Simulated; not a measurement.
## CaI2 (2H monolayer): G0W0 under other settings

Aim: change settings of a G0W0 run on CaI2 (2H monolayer) and see what moves.

Main program and level: unnamed code; G0W0 on PBE, plane waves, PAW.

**1. The starting structure**

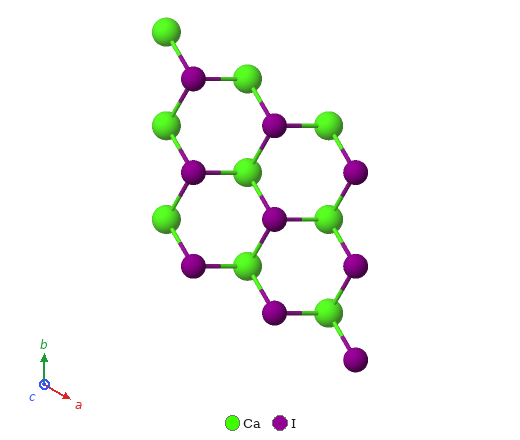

The starting structure, seen from above (calcium green, iodine purple). 3×3×1 cells are drawn.

The cell holds 3 atoms: 1 Ca and 2 I. Cell: a = 4.377 Å, b = 4.377 Å, c = 31.000 Å, α = 90.0°, β = 90.0°, γ = 120.0°. Vacuum lies along c.

Coordinates:

```cif
data_structure
_symmetry_space_group_name_H-M 'P 1'
_symmetry_Int_Tables_number 1
_cell_length_a 4.3769
_cell_length_b 4.3769
_cell_length_c 31.0000
_cell_angle_alpha 90.000
_cell_angle_beta 90.000
_cell_angle_gamma 120.000
_cell_volume 514.31
loop_
_atom_site_label
_atom_site_type_symbol
_atom_site_fract_x
_atom_site_fract_y
_atom_site_fract_z
_atom_site_occupancy
Ca1 Ca 0.33333 0.66667 0.50000 1
I2 I 0.66667 0.33333 0.56276 1
I3 I 0.66667 0.33333 0.43724 1
```

The structure was relaxed with PBE. The runs that relaxed it are not among those shown. Spin-orbit coupling is left out unless a step names it. The default PAW set here is soft_2. Its files were made with PBE. The Coulomb interaction is cut off across the vacuum.

**2. The base run: 6×6×1 mesh, 317 empty bands, screening to 42 eV**

G0W0 replaces the xc potential by the self-energy, built once from these orbitals. Only a window of levels is corrected, while the sums run over the empty bands that the input names.

Input file input.yaml:

```yaml
crystal:
  lattice:
    - [4.3768936051, 0.0, 0.0]
    - [-2.1884468026, 3.7905010517, 0.0]
    - [0.0, 0.0, 31.0]
  atoms:
    - { symbol: Ca, position: [0.3333333333, 0.6666666667, 0.5] }
    - { symbol: I, position: [0.6666666667, 0.3333333333, 0.5627600542] }
    - { symbol: I, position: [0.6666666667, 0.3333333333, 0.4372399458] }
  periodic: [true, true, false]
kpoints:
  mp_grid: { grid: [6, 6, 1] }
hamiltonian:
  xc: pbe
scf:
  occupations: { method: fixed }
gw:
  n_empty_bands: 317
  ecut_chi: 42.0
  qp_bands: [v2, c2]
  qp_kpoints: band_edges
  screening: { model: contour_deformation }
```

On the command line:

```console
dft run input.yaml --threads 4 --pin off --max-ram 13824MiB --backend cpu --events-out ev --progress --plain --runs-dir out
```

Numbers of over 12 decimals in the logs are rounded to 6 here.

The log of the run:

```text
Engine: dft, aarch64-unknown-linux-gnu
Pseudopotentials: kind: paw
Pseudopotential: Ca, paw, valence charge 10, recommended cutoff 420 eV (normal), Ca.paw
Pseudopotential: I, paw, valence charge 17, recommended cutoff 420 eV (normal), I.paw
Functional definition: PBE
  parameter kappa = 0.804
  parameter beta = 0.066725
  exchange = pbe_x(kappa = kappa, mu = beta*pi^2/3)
  correlation = pbe_c(beta = beta)
Crystal: 3 atoms, lattice volume = 514.309 Å³
Basis set: ecut = 420 eV, 10129 PW (Γ)
Bands: 27, of which v1, the nominal top of the filled ones, is band 22 counted from 1 (21 counted from 0)
Symmetry: 12 space group operations
Space group: P-6m2 (ITA 187), of the structure as read, at distance tolerance 8.0e-5 Å
k-points: 7 of 36 (time reversal used)
Non-local potential: Ca, projectors of the file, l = 0: 3, l = 1: 2, l = 2: 2
Non-local potential: I, projectors of the file, l = 0: 2, l = 1: 2, l = 2: 2, l = 3: 2
PAW form: soft (Blöchl's): semilocal exchange-correlation on the pseudo side does not see the compensation charge
PAW one-centre angular grid: Ca, 110 points (default); XC on 64 Gauss nodes
PAW one-centre angular grid: I, 590 points (default); XC on 64 Gauss nodes
Initial density: superposition of atomic densities (neutral atoms: chi_scale 0, normalization atom), corrected by the library's trained network
Initial wavefunctions: pseudopotential atomic-orbital guess
Functional: x = pbe(κ = 0.804, μ = 0.219515), c = pbe(β = 0.066725)
SCF iter   1: F=—  HF=-16847.296071 eV  |F-HF|=—  |Δ(HF+E_count)|=         —  Δρ=7.02e-4  dr2=8.83e-3  ethr=1.77e-3  ⟨swp⟩=12.0  Hψ=1307  notcnv=0  defer=20
preconditioner: auto → Resta (q_TF=auto, 1.811 Å⁻¹)  ε∞=1.5  [insulator: Δε(μ)=3.268 eV  Ē_g=8.890 eV  n_scr=58 (ndim 8)  ℏωp=6.5 eV  f_vac=0.750  ε∞_Penn≈1.5  vacuum switching on, ρ_ref=5.7e-3 e/Å³]
SCF iter   2: F=—  HF=-16847.294840 eV  |F-HF|=—  |Δ(HF+E_count)|=   1.23e-3  Δρ=2.82e-4  dr2=7.29e-4  ethr=2.01e-5  ⟨swp⟩=6.6  Hψ=516  notcnv=0  defer=24
SCF iter   3: F=—  HF=-16847.295409 eV  |F-HF|=—  |Δ(HF+E_count)|=   5.69e-4  Δρ=1.46e-4  dr2=1.71e-4  ethr=1.66e-6  ⟨swp⟩=4.6  Hψ=383  notcnv=0  defer=23
SCF iter   4: F=—  HF=-16847.296024 eV  |F-HF|=—  |Δ(HF+E_count)|=   6.16e-4  Δρ=5.08e-5  dr2=2.20e-5  ethr=3.89e-7  ⟨swp⟩=2.9  Hψ=265  notcnv=0  defer=22
SCF iter   5: F=—  HF=-16847.296179 eV  |F-HF|=—  |Δ(HF+E_count)|=   1.54e-4  Δρ=1.32e-5  dr2=1.54e-6  ethr=5.01e-8  ⟨swp⟩=3.6  Hψ=325  notcnv=0  defer=22
SCF iter   6: F=-16847.296185 eV  HF=-16847.296185 eV  |F-HF|=9.11e-8  |Δ(HF+E_count)|=   6.14e-6  Δρ=1.96e-6  dr2=2.51e-8  ethr=2.27e-10  ⟨swp⟩=23.1  Hψ=1715  notcnv=0
SCF 1 converged in 6 iterations: F = -16847.296185 eV  dr2 = 2.51e-8
[...]
NSCF: frozen V_eff on 7 k-points
G₀W₀ screening: q 1/7
[... further progress lines ...]
SCF converged after 6 iterations
Free energy (F): -16847.296185 eV
Harris-Foulkes:  -16847.296185 eV  (|F-HF|=9.11e-8)
Internal energy: -16847.296185 eV  (E = F + TS)
E sigma→0 (E₀):  -16847.296185 eV
Fermi energy:    -6.726038 eV
--- Per-component energies (eV) ---
  E_band       = -1420.760792
  E_kinetic    = 654.502839
  E_local      = -65087.624400  (includes V_loc(G=0)·N_el)
  E_nonlocal   = -117.445380
  E_hartree    = 32228.588047
  E_xc         = -393.244184
  E_vxc        = -428.158420  (∫ρ·V_xc dr)
  E_paw        = -10491.716571  (= ΣΔE_a)
  E_vpaw       = -899.225468  (= ΣTr[D̂ρ^β])
  E_aug_tail   = -0.000030  (compensation charges beyond the density's cutoff)
  E_ewald      = 26359.643495
  E_smearing   = -0.000000  (= −TS)
  E_closure    = 0.000000  (closes the sum)
  Σ components = -16847.296185   (vs F -16847.296185, Δ=0.00e0)
--- Band table (eV; the first three rows and the last of 7) ---
  k-point 0: bands = [... 18 lower, -7.0343, -7.0343, -6.7260, -6.7260, -2.5412, -2.3891, -1.8875, -1.8875, ... 1 higher]
  k-point 1: bands = [... 18 lower, -7.2752, -7.0986, -7.0000, -6.8868, -2.7338, -1.8288, -1.8015, -1.7866, ... 1 higher]
  k-point 2: bands = [... 18 lower, -8.0929, -7.2245, -7.1684, -6.9361, -3.2413, -1.6082, -1.4744, -1.4700, ... 1 higher]
  k-point 6: bands = [... 18 lower, -8.2562, -8.2108, -7.9122, -6.8814, -2.7817, -1.7811, -1.1576, -1.0189, ... 1 higher]
--- G₀W₀: contour deformation, 6 samples at zero and on the imaginary axis and 2 off it, 36 q-points, 317 empty bands' worth ---
  eigenvalues of the whole cell's RPA ε∞ on this k-mesh (on a slab, of 1 + 4πα/V) = 1.1691, 1.6029, 1.6029; static W/v taken at q = 0 is 0.748428
  bands read: the sum over 339 bands ends inside a degenerate multiplet in 1 slot, whose members it reads at an even weight; the widest, k=0: bands 339 to 340 (counted from 1) at 1/2 each
  gw.qp_kpoints: band_edges: 7 of 7 stored k-points solved, in 1 pass; an edge of the gap read off the rows below is read off those points alone
  `?` marks the rows in doubt; gw_qp.tsv's column doubts and the gw_qp event give each row's grounds
    ik  band        ε_KS         Σx   Σc(E_QP)       V_xc       Z   E_QP_lin       E_QP  E_QP is
     0    21     -6.7260   -17.4065     1.6443   -14.6713  0.8033    -7.8358    -7.8169  root
     0    22     -6.7260   -17.4065     1.6443   -14.6713  0.8033    -7.8358    -7.8169  root
     0    23     -2.5412    -5.0451    -2.8165    -8.7041  0.8377    -1.6894    -1.6986  root
     0    24     -2.3891    -6.7221    -4.1224   -12.7929  0.7910    -0.3530    -0.4406  root
     1    21     -7.0000   -16.8913     1.7867   -13.8451  0.8012    -8.2880    -8.2595  root
     1    22     -6.8868   -17.2299     1.6671   -14.4477  0.8012    -8.0223    -8.0018  root
     1    23     -2.7338    -6.3559    -3.8632   -11.9551  0.7977    -0.9346    -0.9978  root
     1    24     -1.8288    -7.1410    -4.0364   -13.1174  0.7897     0.2045     0.1112  root
[...]
4    24     -1.8056    -7.1313    -4.2929   -13.5037  0.7837     0.3915     0.2738  root ?
[...]
5    23     -3.1138    -5.6850    -3.6415   -10.8596  0.8057    -1.5364    -1.5806  root
     5    24     -1.4972    -7.4358    -4.8136   -14.4758  0.7676     0.8952     0.7291  root ?
     6    21     -7.9122   -16.5286     2.0291   -13.1448  0.7867    -9.3081    -9.2669  root
     6    22     -6.8814   -17.0969     1.7235   -14.1890  0.8010    -8.0901    -8.0658  root
     6    23     -2.7817    -5.9514    -3.8355   -11.4107  0.7983    -1.1018    -1.1579  root
     6    24     -1.7811    -6.6739    -4.6023   -13.3472  0.7774     0.4144     0.2899  root ?
```

Elapsed: 3 min, on 4 threads of Arm Neoverse V1, shared host; peak memory 3.9 GiB.

Numbers from this step:

```yaml
bands_summed: 339
plane_waves_in_the_screening_matrix: 315
q_points_in_the_mesh: 36
g0w0_gap_on_the_mesh: 5.808 eV
k_of_the_valence_top: 0, 0, 0
k_of_the_conduction_bottom: 0, -0.5, 0
starting_gap_on_the_mesh: 3.319 eV
z_at_the_valence_top: 0.8033
z_at_the_conduction_bottom: 0.8121
least_direct_g0w0_gap_on_the_computed_points: 6.084 eV
```

The gap on the mesh goes from 3.32 eV to 5.81 eV, a correction of +2.49 eV. Between the two edge states, bare exchange in place of the xc potential would open the gap by 7.60 eV, and correlation takes back 5.11 eV.

**3. Variant: frequency model**

Changes to input.yaml since step 2:

```diff
@@ -21,2 +21,2 @@
   qp_kpoints: band_edges
-  screening: { model: contour_deformation }
+  screening: { model: godby_needs }
```

The log of the run:

```text
[...]
Crystal: 3 atoms, lattice volume = 514.309 Å³
Basis set: ecut = 420 eV, 10129 PW (Γ)
Bands: 27, of which v1, the nominal top of the filled ones, is band 22 counted from 1 (21 counted from 0)
[... 1 set-up line as in the run before ...]
[...]
k-points: 7 of 36 (time reversal used)
[...]
SCF iter   1: F=—  HF=-16847.296071 eV  |F-HF|=—  |Δ(HF+E_count)|=         —  Δρ=7.02e-4  dr2=8.83e-3  ethr=1.77e-3  ⟨swp⟩=12.0  Hψ=1307  notcnv=0  defer=20
[...]
SCF iter   6: F=-16847.296185 eV  HF=-16847.296185 eV  |F-HF|=9.11e-8  |Δ(HF+E_count)|=   6.14e-6  Δρ=1.96e-6  dr2=2.51e-8  ethr=2.27e-10  ⟨swp⟩=23.1  Hψ=1715  notcnv=0
SCF 1 converged in 6 iterations: F = -16847.296185 eV  dr2 = 2.51e-8
[...]
NSCF: frozen V_eff on 7 k-points
G₀W₀ screening: q 1/7
[... further progress lines ...]
SCF converged after 6 iterations
Free energy (F): -16847.296185 eV
[...]
Internal energy: -16847.296185 eV  (E = F + TS)
E sigma→0 (E₀):  -16847.296185 eV
Fermi energy:    -6.726038 eV
[...]
--- Band table (eV; the first three rows and the last of 7) ---
  k-point 0: bands = [... 18 lower, -7.0343, -7.0343, -6.7260, -6.7260, -2.5412, -2.3891, -1.8875, -1.8875, ... 1 higher]
  k-point 1: bands = [... 18 lower, -7.2752, -7.0986, -7.0000, -6.8868, -2.7338, -1.8288, -1.8015, -1.7866, ... 1 higher]
  k-point 2: bands = [... 18 lower, -8.0929, -7.2245, -7.1684, -6.9361, -3.2413, -1.6082, -1.4744, -1.4700, ... 1 higher]
  k-point 6: bands = [... 18 lower, -8.2562, -8.2108, -7.9122, -6.8814, -2.7817, -1.7811, -1.1576, -1.0189, ... 1 higher]
--- G₀W₀: ω_p = 24.3152 eV, 36 q-points, 317 empty bands' worth ---
[...]
GN-PPA: 1417176/3617253 pairs with Re ω̃² < 0 across q-mesh
[...]
0    21     -6.7260   -17.4065     1.6049   -14.6713  0.8260    -7.8655    -7.8564  root
     0    22     -6.7260   -17.4065     1.6049   -14.6713  0.8260    -7.8655    -7.8564  root
     0    23     -2.5412    -5.0451    -2.8153    -8.7041  0.8551    -1.6927    -1.6974  root
     0    24     -2.3891    -6.7221    -4.0169   -12.7929  0.8238    -0.3023    -0.3351  root
     1    21     -7.0000   -16.8913     1.7256   -13.8451  0.8265    -8.3336    -8.3206  root
     1    22     -6.8868   -17.2299     1.6205   -14.4477  0.8249    -8.0584    -8.0485  root
     1    23     -2.7338    -6.3559    -3.7893   -11.9551  0.8280    -0.9000    -0.9239  root
     1    24     -1.8288    -7.1410    -3.9097   -13.1174  0.8247     0.2748     0.2379  root
[...]
6    21     -7.9122   -16.5286     1.9261   -13.1448  0.8187    -9.3883    -9.3699  root
     6    22     -6.8814   -17.0969     1.6685   -14.1890  0.8258    -8.1321    -8.1209  root
     6    23     -2.7817    -5.9514    -3.7670   -11.4107  0.8293    -1.0693    -1.0895  root
     6    24     -1.7811    -6.6739    -4.4372   -13.3472  0.8178     0.5052     0.4551  root
```

It took 3 min on 4 threads; peak memory 3.9 GiB.

The G0W0 gap on the mesh is 5.862 eV.

Against the base:

```tsv
setting	base	variant
frequency model	contour deformation	plasmon pole
```

```tsv
quantity	variant	base
starting gap on the mesh	3.319	3.319
G0W0 gap on the mesh	5.862	5.808
least direct G0W0 gap on the computed points	6.154	6.084
Z at the valence top	0.826	0.803
Z at the conduction bottom	0.836	0.812
```

**4. Outcome**

| Item | Value |
| --- | --- |
| base | 5.81 eV, 3 min |
| frequency model | 5.86 eV, 3 min |

**Reading.** Frequency model: the gap moves by +0.05 eV. All runs here use a coarse mesh and modest cutoffs; they test settings and are not final values. The mesh in the plane is coarse for a sheet; gap and any exciton binding can still move on denser ones. The many-body steps are scalar-relativistic: spin-orbit coupling is not in them.

[Paths, hosts, dates, memory and timing lines, banners, echoed tables and standing remarks are left out of the program output.]

[Logs are printed without paths, hosts, clocks, repeated set-up lines and the standing remarks that a program may print on its own settings, such as how far it seeks lower states.]

[Runs of the session that timed out or met a known fault of the program may be left out.]

[Cells called generated may have been cut or substituted from an entry of the Crystallography Open Database or the Materials Project.]

[Hosts, paths, dates, database ids (printed as entryN), source tags and the programs' standing remarks are cut or masked in the printed files.]
